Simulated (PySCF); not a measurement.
# CH3BrGaN: NMR shifts at several levels of theory, part 2 of 2

PySCF 2.14.0. Atoms count from 0.

**9. Nuclear shieldings: KT2/pcSseg-2**

The job: settings as JSON, then the geometry in Å.

```
{"job": {"kind": "nmr", "xc": "KT2", "basis": "pcSseg-2", "pop": false}, "charge": 0, "multiplicity": 1}
C      2.004482    -0.236393    -0.003624
N      0.859834    -0.231018     0.084140
Ga    -1.315602    -0.045630     0.125485
Br    -1.469576     1.882666    -1.196604
H      3.083449    -0.249143    -0.080828
H     -1.476027     0.220783     1.658426
H     -1.652763    -1.368780    -0.637352
```

Level: GIAO KT2/pcSseg-2 NMR shielding, non-relativistic, gas phase.

The program printed:

```text
coarse grid: 32464 points
cycle   1  E = -4613.2427799029  dE = -1.555e+00  |g| = 9.615e-01  |ddm| = 2.180e+00
cycle   2  E = -4612.9917030657  dE =  2.511e-01  |g| = 1.423e+00  |ddm| = 9.245e-01
cycle   3  E = -4613.2081189493  dE = -2.164e-01  |g| = 6.784e-01  |ddm| = 8.268e-01
cycle   4  E = -4613.2912146273  dE = -8.310e-02  |g| = 3.263e-01  |ddm| = 4.027e-01
cycle   5  E = -4613.3078788297  dE = -1.666e-02  |g| = 4.577e-02  |ddm| = 1.470e-01
cycle   6  E = -4613.3081801347  dE = -3.013e-04  |g| = 6.564e-03  |ddm| = 2.090e-02
cycle   7  E = -4613.3081834149  dE = -3.280e-06  |g| = 2.988e-03  |ddm| = 5.739e-03
final grid: 64680 points
cycle   8  E = -4613.3081889180  dE =  4.927e-06  |g| = 5.632e-03  |ddm| = 7.077e-03
cycle   9  E = -4613.3081580345  dE =  3.088e-05  |g| = 1.325e-02  |ddm| = 1.191e-02
cycle  10  E = -4613.3081939857  dE = -3.595e-05  |g| = 3.348e-03  |ddm| = 7.512e-03
cycle  11  E = -4613.3081966039  dE = -2.618e-06  |g| = 4.749e-04  |ddm| = 2.005e-03
cycle  12  E = -4613.3081966307  dE = -2.676e-08  |g| = 6.283e-05  |ddm| = 1.751e-04
cycle  13  E = -4613.3081966312  dE = -4.857e-10  |g| = 9.976e-06  |ddm| = 3.839e-05
converged SCF energy = -4613.3081966312

GIAO shielding tensors (ppm)
atom      isotropic    diamagn.    paramagn.     s11        s22        s33       span
  0 C       77.216     266.768    -189.552    -14.797    -10.698    257.142    271.939
  1 N       12.410     319.033    -306.623   -161.782   -151.465    350.477    512.259
  2 Ga    1451.342    2642.044   -1190.702   1351.559   1468.210   1534.255    182.696
  3 Br    2649.586    3129.020    -479.434   2282.909   2814.705   2851.145    568.236
  4 H       27.213      27.450      -0.237     22.131     22.279     37.229     15.099
  5 H       25.884      27.209      -1.325     19.795     20.964     36.893     17.098
  6 H       25.885      27.201      -1.316     19.795     20.966     36.892     17.097
```

Run time: 35 s. Hardware: 1 thread of Arm Neoverse V1, shared host; peak memory 0.93 GiB.

In short: δ C0 105.1, N1 247.7, Ga2 268, Br3 -61, H5 5.29, H4 3.96 ppm (means over like atoms).

**10. Nuclear shieldings: KT3/pcSseg-2**

The job, as its differences from that of step 9:

```diff
@@ -1,2 +1,2 @@
-{"job": {"kind": "nmr", "xc": "KT2", "basis": "pcSseg-2", "pop": false}, "charge": 0, "multiplicity": 1}
+{"job": {"kind": "nmr", "xc": "KT3", "basis": "pcSseg-2", "pop": false}, "charge": 0, "multiplicity": 1}
 C      2.004482    -0.236393    -0.003624
```

With the program's defaults for keys left out, this is: GIAO KT3/pcSseg-2 NMR shielding, non-relativistic, gas phase.

The program printed:

```text
coarse grid: 32464 points
cycle   1  E = -4611.9804765159  dE = -1.571e+00  |g| = 9.165e-01  |ddm| = 2.138e+00
cycle   2  E = -4611.7305602267  dE =  2.499e-01  |g| = 1.349e+00  |ddm| = 9.688e-01
cycle   3  E = -4611.9438433169  dE = -2.133e-01  |g| = 6.810e-01  |ddm| = 8.368e-01
cycle   4  E = -4612.0307144911  dE = -8.687e-02  |g| = 3.141e-01  |ddm| = 3.948e-01
cycle   5  E = -4612.0454647214  dE = -1.475e-02  |g| = 4.177e-02  |ddm| = 1.406e-01
cycle   6  E = -4612.0457415128  dE = -2.768e-04  |g| = 5.444e-03  |ddm| = 2.302e-02
cycle   7  E = -4612.0457473758  dE = -5.863e-06  |g| = 2.669e-03  |ddm| = 7.311e-03
final grid: 64680 points
cycle   8  E = -4612.0457712038  dE =  2.862e-06  |g| = 4.781e-03  |ddm| = 5.545e-03
cycle   9  E = -4612.0457399219  dE =  3.128e-05  |g| = 1.290e-02  |ddm| = 8.882e-03
cycle  10  E = -4612.0457746092  dE = -3.469e-05  |g| = 2.571e-03  |ddm| = 6.300e-03
cycle  11  E = -4612.0457758867  dE = -1.278e-06  |g| = 1.867e-04  |ddm| = 1.504e-03
cycle  12  E = -4612.0457758943  dE = -7.536e-09  |g| = 1.627e-05  |ddm| = 1.455e-04
cycle  13  E = -4612.0457758944  dE = -8.185e-11  |g| = 8.427e-06  |ddm| = 2.266e-05
converged SCF energy = -4612.0457758944

GIAO shielding tensors (ppm)
atom      isotropic    diamagn.    paramagn.     s11        s22        s33       span
  0 C       78.206     266.192    -187.986    -13.871    -10.520    259.008    272.878
  1 N       13.691     321.700    -308.009   -159.155   -149.938    350.165    509.320
  2 Ga    1483.454    2641.014   -1157.560   1369.433   1501.853   1579.075    209.642
  3 Br    2672.173    3129.645    -457.471   2327.353   2833.333   2855.835    528.482
  4 H       27.456      28.233      -0.778     22.362     22.526     37.479     15.117
  5 H       26.404      27.515      -1.111     20.340     21.480     37.394     17.054
  6 H       26.405      27.506      -1.101     20.340     21.482     37.393     17.053
```

Wall time 35 s (1 thread of Arm Neoverse V1, shared host); peak memory 0.93 GiB.

Key values: δ C0 103.1, N1 245.0, Ga2 235, Br3 -102, H5 4.95, H4 3.90 ppm (means over like atoms).

**11. Nuclear shieldings: B97-D/pcSseg-2**

The job, as its differences from that of step 10:

```diff
@@ -1,2 +1,2 @@
-{"job": {"kind": "nmr", "xc": "KT3", "basis": "pcSseg-2", "pop": false}, "charge": 0, "multiplicity": 1}
+{"job": {"kind": "nmr", "xc": "B97-D", "basis": "pcSseg-2", "pop": false}, "charge": 0, "multiplicity": 1}
 C      2.004482    -0.236393    -0.003624
```

Level: GIAO B97-D/pcSseg-2 NMR shielding, non-relativistic, gas phase.

The program printed:

```text
coarse grid: 32464 points
cycle   1  E = -4595.9482581108  dE = -1.585e+00  |g| = 1.267e+00  |ddm| = 2.129e+00
cycle   2  E = -4595.6660095261  dE =  2.822e-01  |g| = 1.759e+00  |ddm| = 1.027e+00
cycle   3  E = -4595.9128408100  dE = -2.468e-01  |g| = 7.905e-01  |ddm| = 8.943e-01
cycle   4  E = -4596.0102645360  dE = -9.742e-02  |g| = 4.122e-01  |ddm| = 4.487e-01
cycle   5  E = -4596.0397479191  dE = -2.948e-02  |g| = 6.641e-02  |ddm| = 1.815e-01
cycle   6  E = -4596.0403122805  dE = -5.644e-04  |g| = 1.084e-02  |ddm| = 2.620e-02
cycle   7  E = -4596.0403196711  dE = -7.391e-06  |g| = 4.773e-03  |ddm| = 1.055e-02
cycle   8  E = -4596.0403254415  dE = -5.770e-06  |g| = 9.720e-04  |ddm| = 5.498e-03
final grid: 64680 points
cycle   9  E = -4596.0403318400  dE =  9.514e-07  |g| = 2.524e-03  |ddm| = 3.176e-03
cycle  10  E = -4596.0403202673  dE =  1.157e-05  |g| = 7.771e-03  |ddm| = 5.341e-03
cycle  11  E = -4596.0403330599  dE = -1.279e-05  |g| = 1.103e-03  |ddm| = 3.555e-03
cycle  12  E = -4596.0403333240  dE = -2.641e-07  |g| = 1.244e-04  |ddm| = 7.463e-04
cycle  13  E = -4596.0403333276  dE = -3.645e-09  |g| = 3.493e-05  |ddm| = 1.052e-04
cycle  14  E = -4596.0403333277  dE = -8.913e-11  |g| = 3.159e-06  |ddm| = 1.283e-05
converged SCF energy = -4596.0403333277

GIAO shielding tensors (ppm)
atom      isotropic    diamagn.    paramagn.     s11        s22        s33       span
  0 C       70.563     268.649    -198.086    -24.483    -20.756    256.929    281.412
  1 N        3.105     326.702    -323.598   -174.738   -165.316    349.369    524.107
  2 Ga    1430.979    2638.557   -1207.578   1314.622   1452.722   1525.594    210.971
  3 Br    2637.194    3127.220    -490.026   2274.980   2802.136   2834.464    559.485
  4 H       27.657      28.529      -0.872     22.732     22.904     37.336     14.604
  5 H       26.177      27.141      -0.964     20.102     21.244     37.185     17.083
  6 H       26.178      27.133      -0.955     20.103     21.246     37.184     17.082
```

Run time: 36 s. Hardware: 1 thread of Arm Neoverse V1, shared host; peak memory 0.93 GiB.

Key values: δ C0 108.5, N1 254.8, Ga2 249, Br3 -102, H5 5.22, H4 3.74 ppm (means over like atoms).

**12. Shielding tensors: B3LYP/pcSseg-2**

The job, as its differences from that of step 11:

```diff
@@ -1,2 +1,2 @@
-{"job": {"kind": "nmr", "xc": "B97-D", "basis": "pcSseg-2", "pop": false}, "charge": 0, "multiplicity": 1}
+{"job": {"kind": "nmr", "xc": "B3LYP", "basis": "pcSseg-2", "pop": false}, "charge": 0, "multiplicity": 1}
 C      2.004482    -0.236393    -0.003624
```

Method: GIAO B3LYP/pcSseg-2 NMR shielding, non-relativistic, gas phase.

The program printed:

```text
coarse grid: 32464 points
cycle   1  E = -4593.7913984639  dE = -1.596e+00  |g| = 1.527e+00  |ddm| = 2.093e+00
cycle   2  E = -4593.6085734024  dE =  1.828e-01  |g| = 1.866e+00  |ddm| = 9.041e-01
cycle   3  E = -4593.8597573549  dE = -2.512e-01  |g| = 5.377e-01  |ddm| = 6.970e-01
cycle   4  E = -4593.8954777848  dE = -3.572e-02  |g| = 2.793e-01  |ddm| = 3.005e-01
cycle   5  E = -4593.9096740307  dE = -1.420e-02  |g| = 5.197e-02  |ddm| = 1.246e-01
cycle   6  E = -4593.9099640787  dE = -2.900e-04  |g| = 5.245e-03  |ddm| = 1.540e-02
cycle   7  E = -4593.9099662584  dE = -2.180e-06  |g| = 1.922e-03  |ddm| = 4.752e-03
final grid: 64680 points
cycle   8  E = -4593.9099788674  dE =  3.502e-07  |g| = 2.904e-03  |ddm| = 4.122e-03
cycle   9  E = -4593.9099772843  dE =  1.583e-06  |g| = 4.542e-03  |ddm| = 4.621e-03
cycle  10  E = -4593.9099799627  dE = -2.678e-06  |g| = 9.869e-04  |ddm| = 2.454e-03
cycle  11  E = -4593.9099801574  dE = -1.947e-07  |g| = 1.406e-04  |ddm| = 4.732e-04
cycle  12  E = -4593.9099801613  dE = -3.816e-09  |g| = 4.008e-05  |ddm| = 9.394e-05
cycle  13  E = -4593.9099801614  dE = -1.455e-10  |g| = 2.098e-06  |ddm| = 1.831e-05
converged SCF energy = -4593.9099801614

GIAO shielding tensors (ppm)
atom      isotropic    diamagn.    paramagn.     s11        s22        s33       span
  0 C       65.688     266.952    -201.264    -33.337    -29.812    260.214    293.551
  1 N       -8.098     326.790    -334.888   -193.426   -183.662    352.795    546.221
  2 Ga    1450.473    2635.669   -1185.195   1333.362   1464.111   1553.947    220.585
  3 Br    2691.526    3124.875    -433.349   2351.190   2855.982   2867.406    516.216
  4 H       27.702      28.275      -0.573     22.716     22.903     37.487     14.770
  5 H       26.344      27.136      -0.792     20.233     21.364     37.437     17.204
  6 H       26.345      27.128      -0.784     20.233     21.366     37.436     17.203
```

Run time: 31 s. Hardware: 1 thread of Arm Neoverse V1, shared host; peak memory 1.1 GiB.

In short: δ C0 113.5, N1 266.6, Ga2 244, Br3 -138, H5 5.04, H4 3.69 ppm (means over like atoms).

**13. Side by side: NMR shifts**

Shifts (ppm), means over like atoms, with basis size and wall time:

```
           run     C0    H5    H4     N1  Ga2   Br3  functions  time
   HF/pcSseg-2  121.4  4.32  4.08  256.3  163  -276        240  21 s
  LDA/pcSseg-2  118.6  5.66  3.61  282.1  314   -15        240  32 s
  PBE/pcSseg-2  112.4  5.29  3.67  267.3  269   -73        240  36 s
 BLYP/pcSseg-2  109.9  5.27  3.71  267.7  265   -78        240  37 s
 BP86/pcSseg-2  111.9  5.35  3.70  264.2  267   -78        240  36 s
 OPBE/pcSseg-2  109.8  5.02  3.66  256.2  234  -110        240  36 s
  KT2/pcSseg-2  105.1  5.29  3.96  247.7  268   -61        240  35 s
  KT3/pcSseg-2  103.1  4.95  3.90  245.0  235  -102        240  35 s
B97-D/pcSseg-2  108.5  5.22  3.74  254.8  249  -102        240  36 s
B3LYP/pcSseg-2  113.5  5.04  3.69  266.6  244  -138        240  31 s
```

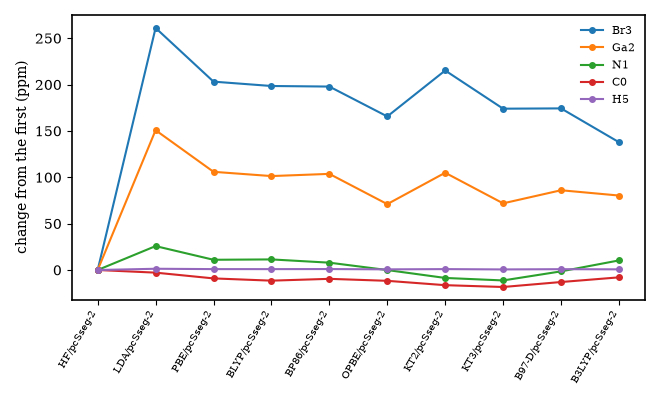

How five of the tabulated atoms move from run to run.

**14. Outcome**

What follows sums up all 2 parts.

```
                                                            quantity                 value
                                                         point group                    Cs
                                rotational constants (main isotopes)  4.02, 1.53, 1.13 GHz
                                13C shifts against TMS (HF/pcSseg-2)             121.4 ppm
1H shifts against TMS (HF/pcSseg-2, means over atoms taken as alike)        4.32, 4.08 ppm
                                15N shifts against NH3 (HF/pcSseg-2)             256.3 ppm
                             71Ga shifts against GaH4- (HF/pcSseg-2)               163 ppm
                               79Br shifts against HBr (HF/pcSseg-2)              -276 ppm
                                           range of the shift of Br3       -276 to -15 ppm
```

**Reading.** Single values in the summary come from the first sound run of each kind (HF/pcSseg-2), which need not be the best level. The start of the PBE0/def2-SVP relaxation was shaken at random by about 0.01 Å, so part of the energy gained, and of the first lengths quoted, undoes that. Relaxing lowered the energy by 0.112 eV in 45 steps; the close pair that moved most is Ga2–Br3, from 2.274 to 2.343 Å. No frequency check was run at this level, so the end point may be a saddle. At HF/pcSseg-2: The widest tensor belongs to N1: span 534 ppm, with a paramagnetic part of -328 ppm. In ppm, Br3 moves most: its shift spreads over 261 ppm, from -276 (HF/pcSseg-2) to -15 (LDA/pcSseg-2). Spin-orbit coupling is left out, which matters for shieldings and couplings at and beside the heavy atoms. The geometry optimisation behind these runs did not converge, so the values belong to an unrelaxed structure.
